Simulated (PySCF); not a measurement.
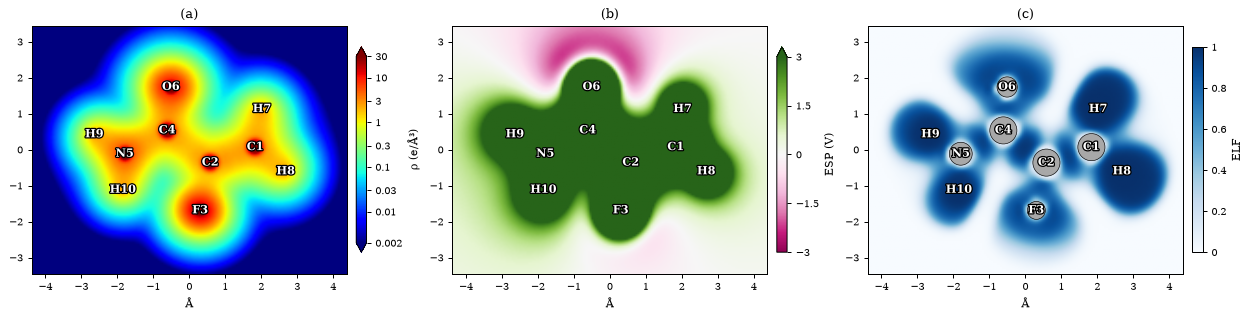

The picture shows: C$_{3}$H$_{4}$FNO (SMILES C=C(F)C(N)=O). (a) total electron density; (b) molecular electrostatic potential; (c) ELF on the molecular plane. Grey discs cover the atomic cores in the ELF map.

Geometry: GFN2-xTB.

These are results of PBE0/def2-SVPD, SCF density, gas phase in PySCF 2.14.0, not measurements.

```yaml
atoms:
  - { symbol: C, position_ang: [-1.8056, 0.1886, 0.2660] }
  - { symbol: C, position_ang: [-0.5456, 0.4134, -0.0642] }
  - { symbol: F, position_ang: [-0.1685, 1.5980, -0.6076] }
  - { symbol: C, position_ang: [0.5617, -0.5744, 0.1199] }
  - { symbol: N, position_ang: [1.7732, -0.1387, -0.2839] }
  - { symbol: O, position_ang: [0.3643, -1.6719, 0.5940] }
  - { symbol: H, position_ang: [-2.0639, -0.7621, 0.6943] }
  - { symbol: H, position_ang: [-2.5769, 0.9234, 0.1203] }
  - { symbol: H, position_ang: [2.5655, -0.7511, -0.1902] }
  - { symbol: H, position_ang: [1.9046, 0.7795, -0.6713] }
```

Question: What does the map show?

Answer: The section cuts through C, F, N, O and H sites.
C–O (1.21 Å): ρ at the midpoint is about 3.3 e/Å³; the ELF peaks at about 0.85 between the atoms; a multiple bond.
C–C (1.32 Å): ρ is about 2.4 e/Å³ halfway; the ELF peaks at about 0.95 between the atoms (a multiple bond).
C–N (1.35 Å): ρ at the midpoint is about 2.4 e/Å³; the ELF peaks at about 0.90 between the atoms (localised, covalent bonding).
C–F (1.36 Å): the density is about 2.2 e/Å³ at the midpoint, with its minimum of 1.7 e/Å³ about 0.5 Å from C; the ELF peaks at about 0.85 between the atoms: a polar covalent bond.
N–H (1.01 Å): the density is about 2.9 e/Å³ at the midpoint; the ELF climbs to about 1 towards the hydrogen, as it does in any bond to H (a covalent bond by its length).
The ELF also peaks beside F3 and O6, away from the bonds: lone-pair regions.
Outside the dense part of the molecule the potential is most negative (−2.2 V) near O6.

Cost: the TDDFT PBE0/def2-SVPD run behind this (10 atoms in its input) took 17 s (wall time) on one thread of Arm Neoverse V1, with a peak memory of 0.67 GiB. The host was shared with other jobs.
